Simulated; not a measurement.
# λ, α²F and ρ(T) of Zn-Re-Zn stack of (111) layers, part 2 of 3

Each step names its level of theory.

So far. Step 4 (Relaxing tightly for phonons): Little changed from the start: no atom moved by 0.005 Å and no cell edge by 0.1 %.

### Step 5. Phonons by linear response: q 2×2×1, k 8×8×1

Level of this step: DFT PBE, scalar-relativistic, plane waves, PAW; PAW set soft_1.

Couplings are defined for a stable lattice alone, so phonons come first.

input.yaml reads:

```yaml
crystal:
  lattice:
    - [2.6761914033, -2.8095e-06, 0.0]
    - [-1.3380932686, 2.3176511454, 0.0]
    - [0.0, 0.0, 32.7808944788]
  atoms:
    - { symbol: Zn, position: [0.0, 0.0, 0.1653401574] }
    - { symbol: Re, position: [0.3333333333, 0.6666666667, 0.2362725338] }
    - { symbol: Zn, position: [0.6666666667, 0.3333333333, 0.3072049103] }
  periodic: [true, true, false]
kpoints:
  mp_grid: { grid: [8, 8, 1] }
hamiltonian:
  xc: pbe
  pseudopotentials: { kind: paw, paw: { folder: soft_1 } }
scf:
  occupations: { method: methfessel_paxton, width: 0.2 }
output:
  eigenvalues: true
phonons:
  method: dfpt
  qmesh: [2, 2, 1]
  temperatures: { t_max: 1000, t_step: 50 }
  qpath:
    path:
      - [0.0, 0.0, 0.0]
      - [0.5, 0.0, 0.0]
      - [0.33333333, 0.33333333, 0.0]
      - [0.0, 0.0, 0.0]
    npoints: 10
```

Started as:

```bash
$ dft run input.yaml --threads 4 --pin off --max-ram 12288MiB --backend cpu --events-out ev --progress --plain --runs-dir out
```

Numbers of over 12 decimals in the logs are rounded to 6 here.

The program printed:

```text
Warning: crystal.symmetry: narrowed to the stabiliser of the run's FFT grids — unitary ops 12 → 6. A phonons.method: dfpt run fills in the rows of the dynamical matrix that it does not solve by its symmetry operations, which is exact only for operations that map its FFT grids onto themselves: filled in by any other, the frequencies could depend on the order in which like atoms are typed, or, by more than the grids' own error, on where the crystal sits among the grids' points. Excluded: 6 operations. The run can therefore solve more perturbations, solve them on more k-points, or both, and cost more. [rest of the remark cut]
[...]
Crystal: 3 atoms, lattice volume = 203.323 Å³
Basis set: ecut = 420 eV, 4027 PW (Γ), exchange–correlation on 36×36×450 points (8 copies of the dense FFT grid, shifted against one another)
Bands: 24, of which v1, the nominal top of the filled ones, is band 20 counted from 1 (19 counted from 0)
Symmetry: 12 space group operations
k-points: 10 of 64 (irreducible under 6 space group operations, time reversal used)
[...]
SCF iter   1: F=—  HF=-17507.891679 eV  |F-HF|=—  |Δ(HF+E_count)|=         —  Δρ=3.90e-2  dr2=1.63e1  ethr=3.10e-3  ⟨swp⟩=16.7  Hψ=2468  notcnv=0
[...]
SCF iter  11: F=-17506.328951 eV  HF=-17506.328951 eV  |F-HF|=3.27e-11  |Δ(HF+E_count)|=   1.16e-9  S|Δr|=    0.00e0  Δρ=4.46e-8  dr2=3.34e-12  ethr=1.00e-12  ⟨swp⟩=15.1  Hψ=2742  notcnv=0
SCF 1 converged in 11 iterations: F = -17506.328951 eV  dr2 = 3.34e-12
[...]
phonons: the bands overlap, so this run is a metal and interpolates without the dipole-dipole term. If the crystal is really an insulator or semiconductor, its LO-TO splitting is missing
NSCF: frozen V_eff on 10 k-points
WARN: eigensolver did not converge (k=0): 1 band(s) unlocked after 2 eigensolves, warm-restarted (20 sweeps on the last) at ethr=1.34e-12 eV (storage-precision floor; scheduled 1.00e-12 eV) (lowest unlocked band 23, counted from 0; max residual 3.55e-5 eV among the unlocked bands, 3.55e-5 eV over every band; other slots of this pass that fall short are told together in one closing line; warning suppressed until the next SCF loop or pass starts)
WARN: eigensolver did not converge in 4 slots of this pass, the one above among them; of largest residual over every band (k=6): 1 band(s) unlocked (lowest unlocked band 23, counted from 0; max residual 8.22e-5 eV among the unlocked bands, 8.22e-5 eV over every band); of lowest unlocked band (k=0): band 23
[...]
DFPT response loops at q = (0, 0, 0) (fractional): preconditioner auto → none (partly filled bands, converged f_vac=0.734); β = 0.50; Broyden in place of MSR1
[...]
SCF converged after 11 iterations
Stability not checked: this state was not tested for a lower state beside it, because cold or Methfessel-Paxton smearing, or corrected tetrahedra, fill the levels in a way that the test cannot read (fill_not_monotonic; see scf.lower_state_search)
Free energy (F): -17506.328951 eV
[...]
Internal energy: -17506.337789 eV  (E = F + TS)
E sigma→0 (E₀):  -17506.331161 eV
Entropy (-TS):   0.008838 eV (2.946 meV/atom)
Fermi energy:    -4.607113 eV
Step filling:    the computed levels leave a gap of 0.3485 eV = 1.7 smearing widths at the electron count; against every level under it full and every level over it empty, smearing changes F+E_penalty+E_count by +4.880 meV and its σ→0 estimate by +2.671 meV
[...]
--- Band table (eV; the first three rows and the last of 10) ---
  k-point 0: bands = [... 16 lower, -10.3393, -6.8973, -5.9259, -5.9259, -5.7511, -2.6145, -2.6145, -0.7656]
  k-point 1: bands = [... 16 lower, -9.8863, -6.5103, -6.4065, -5.8333, -5.2990, -2.8253, -2.6768, -0.3839]
  k-point 2: bands = [... 16 lower, -9.0099, -6.6442, -6.3200, -5.2800, -3.5536, -3.2986, -1.9419, 0.7189]
  k-point 9: bands = [... 16 lower, -6.7579, -6.1835, -5.9979, -3.2441, -2.3022, -1.7558, -1.2089, 0.6000]
--- Phonons (Γ-DFPT): 6 representative perturbations + reference (Σ response iterations 29) ---
  ASR residual: 6.190e-5 → 0.000e0 eV/Å²; symmetrization residual: 5.383e-5 eV/Å²
  The last average, over the group as it would stand without the narrowing to the FFT grids, took up to 8.554e-6 eV/Å² of the zone centre's force constants
  ASR residual per site (eV/Å²): 4.25e-5 6.19e-5 5.96e-5
  Γ frequencies (cm⁻¹): 0.00 0.00 0.00 63.34 63.34 73.73 73.73 142.51 166.49
--- Phonons (arbitrary-q DFPT): 2 irreducible q on the 2×2×1 mesh ---
  q = [0.0000, 0.0000, 0.0000] (star 1, of the zone-centre solve; hermiticity 6.87e-6, symmetrization 3.44e-6, taken by the last average 1.09e-6): 0.00 0.00 0.00 63.34 63.34 73.73 73.73 142.51 166.49
  q = [0.0000, -0.5000, 0.0000] (star 3, 9 solved perturbations in 267 linear systems a pass and spin channel, the states on 34 of 64 k-point pairs; hermiticity 8.73e-7, symmetrization 4.36e-7, taken by the last average 9.70e-8): 41.51 112.21 118.63 119.11 131.96 133.11 195.84 203.50 228.00
  sum rule: each row above includes the acoustic sum rule's correction from the zone centre's row sums; it moved no ω² by more than (0.50 cm⁻¹)²
  mesh force constants: q→R imaginary residual 1.03e-17; ASR residual 6.190e-5 → 0.000e0 eV/Å²; symmetrization residual 7.105e-15 eV/Å²
  interpolated dispersion: 31 rows × 9 modes
  density of states and harmonic sums: on the 26×26×1 q-mesh, interpolated from the force constants of a 2×2×1 supercell (no non-analytic term)
  largest difference from the sums on the solved wave vectors: F 1.20e-1 eV, S 1.85e-4 and C_V 6.42e-5 eV/K
  zero-point energy: 0.073038 eV/cell   skipped modes (ω ≤ 0): 3   left out of the sums: 4.93e-4 of the cell's modes: C_V's classical limit lies that fraction below 3 k_B per atom; for a crystal, a wire or a layer, F and S can be off by more, and a phonons.interpolated_qmesh denser along its periods is the remedy for the sampling
```

Run time: 71 s. Hardware: 4 threads of Arm Neoverse V2, shared host; peak memory 0.93 GiB.

Numbers from this step:

```yaml
zero_point_energy: 0.07304 eV/cell
share_of_imaginary_modes_in_the_plain_interpolation_between_solved_wavevectors: 0
highest_frequency_solved_or_plainly_interpolated: 228 cm⁻¹
```

Solved on the 2×2×1 mesh alone; all other wavevectors are interpolated. The phonon branches at the labelled points (cm⁻¹):

```csv
point,branch 1,branch 2,branch 3,branch 4,branch 5,branch 6,branch 7,branch 8,branch 9
Γ,0,0,0,63,63,74,74,142,166
M,42,112,119,119,132,133,196,204,228
K,119,119,120,165,165,170,182,182,188
Γ,0,0,0,63,63,74,74,142,166
```

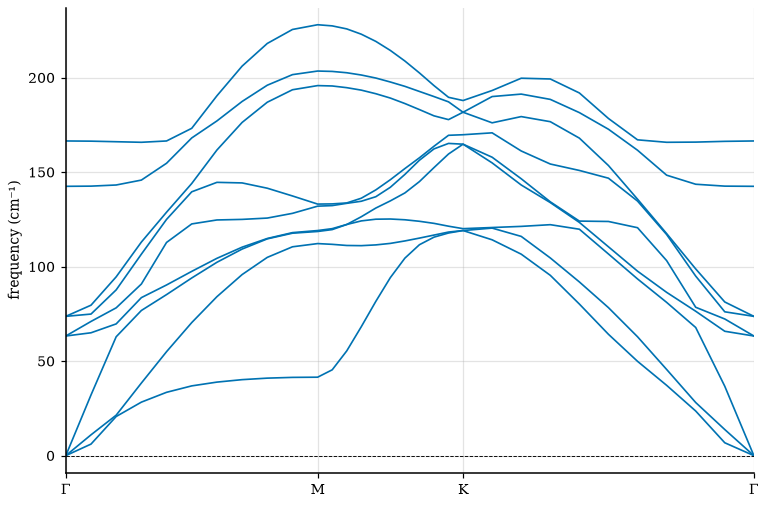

Phonon branches along the path.

Lowest modes at the softest wavevector of the mesh. Modes at q = (0.500, 0.000, 0.000), with each element's share of the kinetic energy:

```csv
mode,frequency (cm⁻¹),Zn %,Re %
1,41.5,3,97
2,112.2,64,36
3,118.6,97,3
4,119.1,100,0
5,132.0,45,55
6,133.1,100,0
```

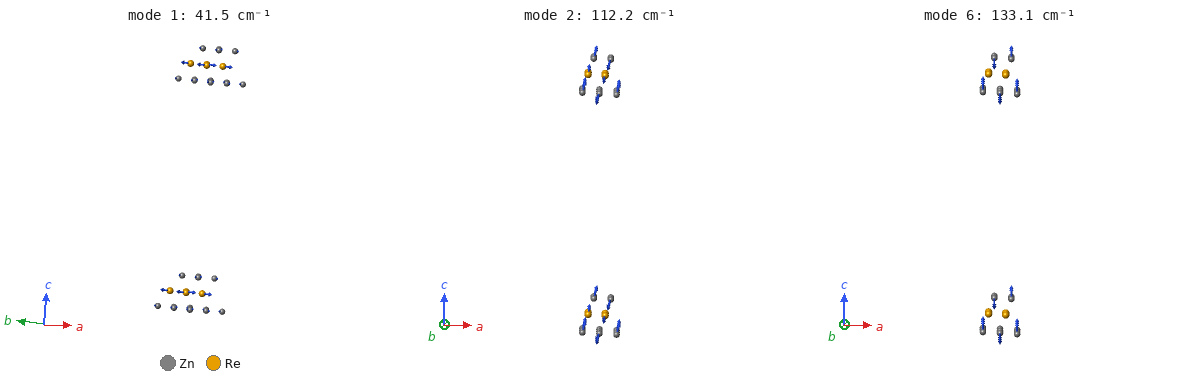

Displacement patterns of modes 1, 2 and 6 at q = (0.500, 0.000, 0.000); arrows are exaggerated. 2×2×2 cells are drawn. Some periodic images of atoms are drawn too.

Among the solved wavevectors the lowest mode, translations apart, is 41.5 cm⁻¹, so these are real on this k mesh.

### Step 6. Electron–phonon run: q 2×2×1, k 8×8×1, scattering 12×12×1

A first run on coarse meshes.

Changes to input.yaml since step 5:

```diff
@@ -30 +30,6 @@
     npoints: 10
+  electrical_resistivity:
+    mesh: [12, 12, 1]
+    temperatures: [20.0, 50.0, 77.0, 100.0, 150.0, 200.0, 300.0, 400.0, 600.0, 800.0]
+  superconductivity: { mesh: [12, 12, 1], eliashberg_equations: false }
+  electron_occupations: "off"
```

The program printed:

```text
[...]
Crystal: 3 atoms, lattice volume = 203.323 Å³
Basis set: ecut = 420 eV, 4027 PW (Γ), exchange–correlation on 36×36×450 points (8 copies of the dense FFT grid, shifted against one another)
Bands: 24, of which v1, the nominal top of the filled ones, is band 20 counted from 1 (19 counted from 0)
Symmetry: 12 space group operations
k-points: 10 of 64 (irreducible under 6 space group operations, time reversal used)
[...]
SCF iter   1: F=—  HF=-17507.891679 eV  |F-HF|=—  |Δ(HF+E_count)|=         —  Δρ=3.90e-2  dr2=1.63e1  ethr=3.10e-3  ⟨swp⟩=16.7  Hψ=2468  notcnv=0
[...]
SCF iter  11: F=-17506.328951 eV  HF=-17506.328951 eV  |F-HF|=3.27e-11  |Δ(HF+E_count)|=   1.16e-9  S|Δr|=    0.00e0  Δρ=4.46e-8  dr2=3.34e-12  ethr=1.00e-12  ⟨swp⟩=15.1  Hψ=2742  notcnv=0
SCF 1 converged in 11 iterations: F = -17506.328951 eV  dr2 = 3.34e-12
[...]
k-points: 10 of 64
SCF iter   1: F=—  HF=-17507.891679 eV  |F-HF|=—  |Δ(HF+E_count)|=         —  Δρ=3.90e-2  dr2=1.63e1  ethr=3.10e-3  ⟨swp⟩=16.7  Hψ=2468  notcnv=0
[...]
SCF iter  11: F=-17506.328951 eV  HF=-17506.328951 eV  |F-HF|=2.91e-11  |Δ(HF+E_count)|=   1.15e-9  S|Δr|=    0.00e0  Δρ=4.49e-8  dr2=3.35e-12  ethr=1.00e-12  ⟨swp⟩=3.9  Hψ=1322  notcnv=0
SCF 2 converged in 11 iterations: F = -17506.328951 eV  dr2 = 3.35e-12
[...]
SCF converged after 11 iterations
[...]
Free energy (F): -17506.328951 eV
[...]
Internal energy: -17506.337789 eV  (E = F + TS)
E sigma→0 (E₀):  -17506.331161 eV
Entropy (-TS):   0.008838 eV (2.946 meV/atom)
Fermi energy:    -4.607113 eV
[...]
--- Band table (eV; the first three rows and the last of 10) ---
  k-point 0: bands = [... 16 lower, -10.3393, -6.8973, -5.9259, -5.9259, -5.7511, -2.6145, -2.6145, -0.7656]
  k-point 1: bands = [... 16 lower, -9.8863, -6.5103, -6.4065, -5.8333, -5.2990, -2.8253, -2.6768, -0.3839]
  k-point 2: bands = [... 16 lower, -9.0099, -6.6442, -6.3200, -5.2800, -3.5536, -3.2986, -1.9419, 0.7189]
  k-point 9: bands = [... 16 lower, -6.7579, -6.1835, -5.9979, -3.2441, -2.3022, -1.7558, -1.2089, 0.6000]
[...]
ASR residual: 7.328e-5 → 0.000e0 eV/Å²; symmetrization residual: 3.771e-7 eV/Å²
[...]
ASR residual per site (eV/Å²): 5.37e-5 7.33e-5 5.51e-5
  Γ frequencies (cm⁻¹): 0.00 0.00 0.00 63.34 63.34 73.73 73.73 142.51 166.49
--- Phonons (arbitrary-q DFPT): 2 irreducible q on the 2×2×1 mesh ---
[...]
interpolated dispersion: 31 rows × 9 modes
[...]
--- Electrical resistivity: potentials and phonons of a 2×2×1 supercell ---
  scattering by harmonic phonons alone, with no dipole-dipole term; scattering by other electrons, impurities, surfaces and spin disorder is left out, and so is spin–orbit coupling
  the resistivity is that of a variational response, whose dependence on the energy is improved iteratively
  tensors lie in the sheet's plane, the Hall coefficient along its normal; that, the resistivity and the plasma energy are of the whole cell, vacuum included; the cell is 32.781 Å high
  at the Fermi level of each mesh (of a tensor half of its trace):
           mesh   spin    states/(eV spin)  plasma energy (eV)         λ      λ_tr    ħω_log (meV)
        12×12×1                     1.0845              4.0743    0.9497    1.0119          10.813
          6×6×1                     0.7608              3.5204    0.5446    0.6256          10.843
          3×3×1                    32.0798             25.5333   14.8382   15.0785          18.456
  resistivity on the deck's mesh, µΩ·cm:
     T (K)       trace/2  mesh converged            xx            yy            zz    lowest order   relaxation time
     20.00     2.6166e-1              no     2.6166e-1     2.6166e-1      0.0000e0       7.1540e-1         2.9228e-1
     50.00      3.4410e0              no      3.4410e0      3.4410e0      0.0000e0        6.2538e0          3.6651e0
     77.00      8.4223e0              no      8.4223e0      8.4223e0      0.0000e0        1.2752e1          8.7526e0
    100.00      1.3026e1              no      1.3026e1      1.3026e1      0.0000e0        1.8379e1          1.3381e1
    150.00      2.2771e1              no      2.2771e1      2.2771e1      0.0000e0        3.0316e1          2.3153e1
    200.00      3.2051e1              no      3.2051e1      3.2051e1      0.0000e0        4.1885e1          3.2483e1
    300.00      4.9912e1              no      4.9912e1      4.9912e1      0.0000e0        6.4466e1          5.0487e1
    400.00      6.7402e1              no      6.7402e1      6.7402e1      0.0000e0        8.6864e1          6.8159e1
    600.00      1.0195e2              no      1.0195e2      1.0195e2      0.0000e0        1.3208e2          1.0316e2
    800.00      1.3596e2             yes      1.3596e2      1.3596e2      0.0000e0        1.7759e2          1.3777e2
  sheet resistance at 20 K: 0.7982 Ω
  mean free path at 20 K (of a tensor half of its trace): 1560 nm by what each carries, 749 by the Fermi surface alone
  Hall coefficient in a weak field at 20 K (along the normal): -1.079e-9 m³/C (how far it moves between the two finest meshes is not known); by each state's relaxation time: -1.135e-9 m³/C; by a constant relaxation time: -1.043e-9 m³/C
  sheet resistance at 50 K: 10.50 Ω
[...]
sheet resistance at 77 K: 25.69 Ω
[...]
sheet resistance at 100 K: 39.74 Ω
[...]
sheet resistance at 150 K: 69.46 Ω
[...]
sheet resistance at 200 K: 97.77 Ω
[...]
sheet resistance at 300 K: 152.3 Ω
[...]
sheet resistance at 400 K: 205.6 Ω
[...]
sheet resistance at 600 K: 311.0 Ω
[...]
sheet resistance at 800 K: 414.8 Ω
[...]
the resistivity times a path that all electrons share, by the Fermi surface of the deck's mesh alone (half of the trace): 1.960e-15 Ω·m²
  not converged in the mesh (λ; λ_tr; the resistivity at 20 K by 29.12 %; the resistivity at 50 K by 23.33 %; the resistivity at 77 K by 18.61 %; the resistivity at 100 K by 16.37 %; the resistivity at 150 K by 14.59 %; the resistivity at 200 K by 13.20 %; the resistivity at 300 K by 10.64 %; the resistivity at 400 K by 7.62 %; the resistivity at 600 K by 2.52 %): between neighbouring meshes, the two finest first, λ  [...]
  vibrations of 4 cells: unjudged by the run; compare a larger repeat
  the changes of the potential over all sites missed a rigid shift's by 0.18 % (the site terms' by 0.03 %)
  between the force constants' wavevectors the phonons are obtained by Fourier interpolation alone: phonons.electron_occupations is off
--- Superconductivity: potentials and phonons of a 2×2×1 supercell ---
  pairing by harmonic phonons, in the closed forms alone; spin fluctuations are left out, and so is spin–orbit coupling
           mesh         λ    ħω_log (meV)  μ* declared at (meV)
        12×12×1    0.9497          10.813               14.027
          6×6×1    0.5446          10.843               14.595
          3×3×1   14.8382          18.456               19.419
  λ by the species' shares of the modes' patterns: Zn 0.3215, Re 0.6282
  transition temperature on the deck's mesh (K), isotropic and anisotropic, restricted to the Fermi surface (FSR) and over the full bandwidth (FBW), and the last with the density of states resolved in a narrower window:
        μ*   McMillan   Allen–Dynes      iso. FSR      iso. FBW    aniso. FSR    aniso. FBW  narrow window
      0.08      8.889         9.528             -             -             -             -              -
      0.10      8.051         8.574             -             -             -             -              -
      0.12      7.232         7.659             -             -             -             -              -
      0.13      6.830         7.216             -             -             -             -              -
      0.14      6.435         6.782             -             -             -             -              -
      0.16      5.665         5.947             -             -             -             -              -
      0.20      4.226         4.405             -             -             -             -              -
  not judged without the Eliashberg equations: between neighbouring meshes, the two finest first, λ moves by 42.65 % and 2624.40 %
  vibrations of 4 cells: unjudged by the run; compare a larger repeat
[...]
```

Run time: 84 s. Hardware: 4 threads; peak memory 1.3 GiB.

Numbers from this step:

```yaml
cell_height: 32.78 Å
sheet_resistance_300k: 152.3 Ω/square, mean in the plane
resistivity_at_300_k: 49.91 μΩ cm, mean of the axes, of the whole cell with its vacuum
coupling_constant_lambda: 0.9497
density_of_states_at_the_fermi_level: 1.084 states/eV a spin and cell
log_mean_phonon_energy_omega_log: 10.81 meV
transport_coupling_constant_lambda_tr: 1.012, 1.012, 0 (xx, yy, zz)
drude_plasma_energy: 4.074, 4.074, 0 eV (xx, yy, zz), of the whole cell with its vacuum
second_moment_phonon_energy_omega: 14.03 meV
```

Some points of the scattering mesh along the symmetry lines, up to three branches each (those of largest λ), at most 39 rows; the frequencies are those of the scattering step, which can differ from the solved and plainly interpolated ones; single rows converge slowly. Mode couplings:

```csv
q1,q2,q3,branch,ħω (meV),λ_q,half width (meV)
0.1667,0,0,1,3.75,0.137,0.0066
0.1667,0,0,2,5.46,0.107,0.0109
0.1667,0,0,5,12.29,0.0953,0.049
0.4167,0,0,1,5.1,0.258,0.0229
0.4167,0,0,2,13.3,0.116,0.0698
0.4167,0,0,6,17.39,0.0852,0.0878
0.4167,0.1667,0,1,11.68,1.19,0.553
0.4167,0.1667,0,2,13.93,0.165,0.109
0.4167,0.1667,0,5,17.61,0.0878,0.0928
0.1667,0.1667,0,1,7.96,0.122,0.0264
0.1667,0.1667,0,5,15.36,0.301,0.242
0.1667,0.1667,0,9,22.12,0.475,0.792
```

Some states were left unconverged by the eigensolver. By its own test the run is not converged in the mesh. λ = 0.950 and 152 Ω per square at 300 K. The run's own test puts 11 % between its two finest meshes on the component of the resistivity at 300 K that moves most, so it is not converged. By the run's own test λ moves by 43 % between its two finest scattering meshes.

(Part 2 of 3 ends here.)

[Logs are printed without paths, hosts, clocks, repeated set-up lines and the standing remarks that a program may print on its own settings, such as how far it seeks lower states.]

[Hosts, paths, dates, database ids (printed as entryN), source tags and the programs' standing remarks are cut or masked in the printed files.]
